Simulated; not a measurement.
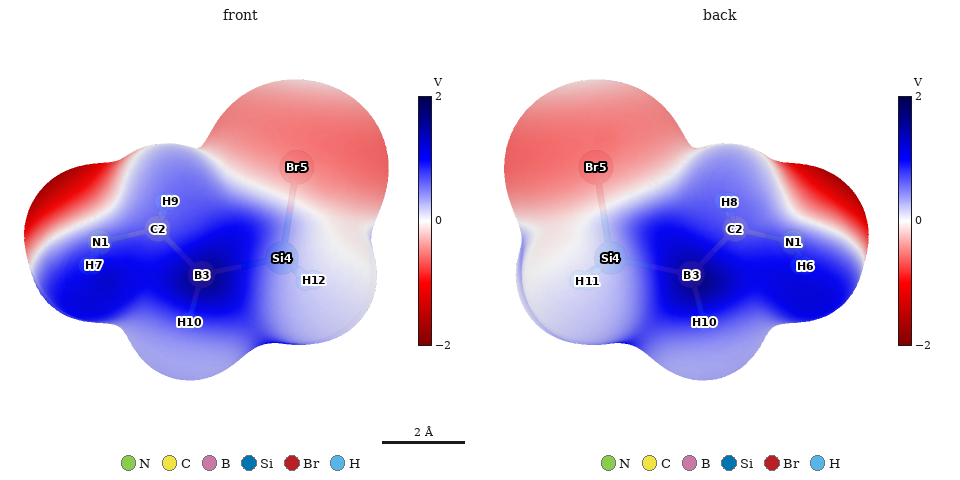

Figure 1: CH7BBrNSi (SMILES NCB[SiH2]Br). The molecular electrostatic potential painted on the density surface at 0.001 e/bohr³, seen from the front and from behind; the colour scale runs from red (negative) to blue (positive).

The calculation used an electronic-structure code, RKS BHLYP-D4/def2-SVP.

Input

```
crystal:
  periodic: [false, false, false]
  atoms:
    - { symbol: "N", position_ang: [-0.2534, 2.0785, 0.8382] }
    - { symbol: C, position_ang: [-0.3018, 1.0435, -0.1621] }
    - { symbol: B, position_ang: [0.1596, -0.3374, 0.4562] }
    - { symbol: Si, position_ang: [0.3681, -1.9307, -0.6273] }
    - { symbol: Br, position_ang: [-0.3504, -1.5015, -2.7567] }
    - { symbol: H, position_ang: [-0.9345, 1.877, 1.6167] }
    - { symbol: H, position_ang: [0.6916, 2.2434, 1.2136] }
    - { symbol: H, position_ang: [-1.2856, 0.9332, -0.5722] }
    - { symbol: H, position_ang: [0.3805, 1.3373, -0.9576] }
    - { symbol: H, position_ang: [0.5005, -0.4, 1.6334] }
    - { symbol: H, position_ang: [-0.5959, -2.9722, -0.0328] }
    - { symbol: H, position_ang: [1.6984, -2.4262, -0.6154] }
basis:
  gaussian: { orbitals: def2-SVP }
hamiltonian:
  xc: { name: BHLYP }
  dispersion: d4
relax:
  f_tol: 0.015
  max_steps: 40
output:
  orbitals: {}
```

Command:

```sh
dft run input.yaml --threads 2 --pin off --max-ram 3072MiB --backend cpu --events-out ev --progress --plain --runs-dir out
```

The fields are those of the relaxed geometry.

Q: Which sites attract a positive test charge, and which a negative one?

A: A positive charge is drawn to the negative regions and a negative charge to the positive ones. The most negative region (about −1.6 V, or −37 kcal/mol for a unit charge) lies over N1, the most positive (about +1.6 V, or +37 kcal/mol for a unit charge) over B3. N1 is a likely acceptor of a hydrogen bond.

Time and hardware: the BHLYP-D4/def2-SVP relaxation behind this (12 atoms in its input) needed 57 s of wall time on 2 threads of AMD EPYC 7R43 (Zen 3), with a peak memory of 0.34 GiB. The host was shared with other jobs. The program was a development build.
